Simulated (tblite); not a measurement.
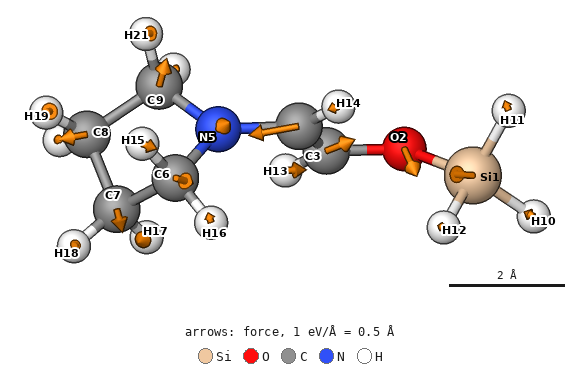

Starting geometry of C₆H₁₃NOSi with the computed forces as orange arrows. A ball-and-stick model, seen from a free direction.

Theory: tblite, GFN2-xTB geometry optimisation, gas phase. 

> What follows when this structure is relaxed?

It isn't relaxed: the largest force vector, on a C atom, is 1.83 eV/Å. The final displacements have little in common with the starting forces (cosine between the two patterns 0.14). The largest moves after the best rigid fit, 1.43 Å, are those of H atoms. Largest moves by element: H 1.43 Å, C 0.64 Å, O 0.43 Å, Si 0.17 Å, N 0.13 Å. Some distances before and after: O–Si 1.743 → 1.616 Å, C–N 1.424 → 1.374 Å, C–H 1.120 → 1.093 Å, C–O 1.382 → 1.362 Å. Among the angles between lasting bonds that change: O–C–H 122.7° → 112.0°, Si–O–C 123.8° → 133.6°, C–C–N 117.6° → 126.1°. Among other motions, torsion angles change about C–O by about 40°, O–Si by about 40°. Over 188 geometry steps the energy falls by 29.6 kcal/mol.

Cost: the GFN2-xTB geometry optimisation behind this (22 atoms in its input) took 1.4 s (wall time) on one thread of Arm Neoverse V2, with a peak memory of 0.18 GiB. The host was shared with other jobs.
